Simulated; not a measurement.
# Layer-resolved density of states of five layers of 2H-MoS₂

The density of states of five layers of 2H-MoS₂, projected onto the atoms of each layer (PBE-D3(BJ), 18 × 18 k-points in the plane). Symbols along the top name the layers, the dashed line is the valence edge. The brightest or darkest 1 % of values share one colour.

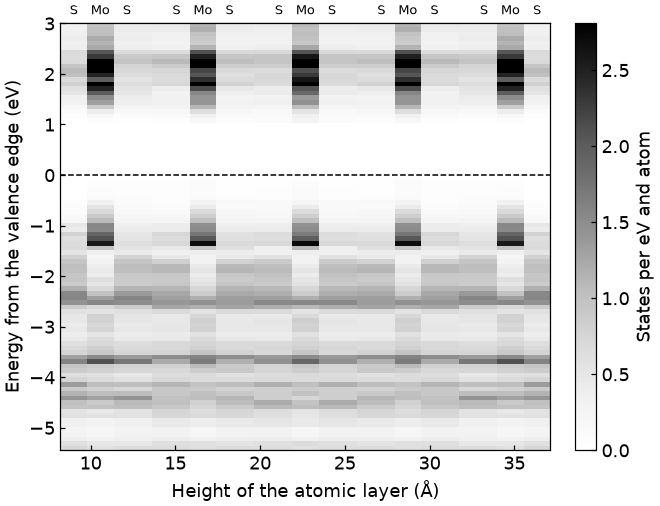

On this mesh of k-points the gap is 0.88 eV, and no layer has states in it. In the top 1 eV of the valence band five of the Mo layers have the most states per atom (0.46 per eV), in the lowest 1 eV of the conduction band five of the Mo layers (1.18). Only some of the empty bands were computed, so the map stops below the last of them and may lack states near its top.

Run time: 86 s on 4 threads of Arm Neoverse V1, shared host (SCF, bands and DOS, PBE-D3(BJ), MoS2, 15 atoms, k-mesh 18×18×1, cutoff 420 eV).
